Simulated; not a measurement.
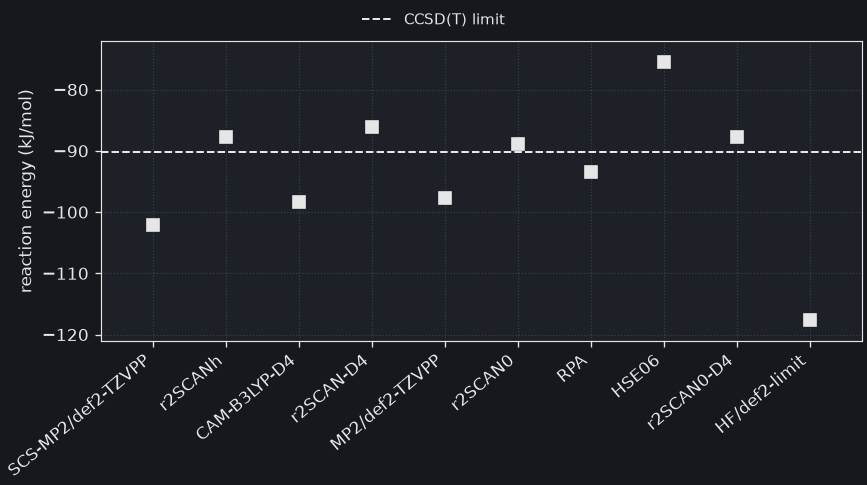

Electronic reaction energy of CH₈SSi₂ (C[SiH2][SiH2]S) + CH₄O (CO) → C₂H₈OSi (CO[SiH2]C) + SiH₄S ([SiH3]S) (SMILES in brackets) at several levels (functionals in def2-TZVPP unless a basis is named), isolated molecules at PBE0-D4 triple-zeta geometries, minima by their frequencies, no zero-point or thermal terms. The line is frozen-core CCSD(T) at the basis limit (MP2 extrapolated from triple and quadruple zeta, plus CCSD(T) less MP2 in a smaller set). RPA holds a correlation term that converges slowly with the basis, so part of the distance to the limit is basis error. No dispersion term is added to r2SCANh, r2SCAN0 and HSE06. The distance of SCS-MP2/def2-TZVPP and MP2/def2-TZVPP to the limit includes basis error.

Question: What range do the values span, the line included?

Answer: From −117.6 kJ/mol (HF/def2-limit) to −75.5 kJ/mol (HSE06).

Question: Give the values.

Answer:
```tsv
level	kJ/mol	less CCSD(T) limit
SCS-MP2/def2-TZVPP	−102.1	−11.9
r2SCANh	−87.7	2.5
CAM-B3LYP-D4	−98.4	−8.2
r2SCAN-D4	−86.1	4.1
MP2/def2-TZVPP	−97.7	−7.5
r2SCAN0	−88.9	1.3
RPA	−93.4	−3.2
HSE06	−75.5	14.7
r2SCAN0-D4	−87.8	2.4
HF/def2-limit	−117.6	−27.4
CCSD(T) limit	−90.2	0.0
```

Known limits of this run: one conformer of each flexible molecule.
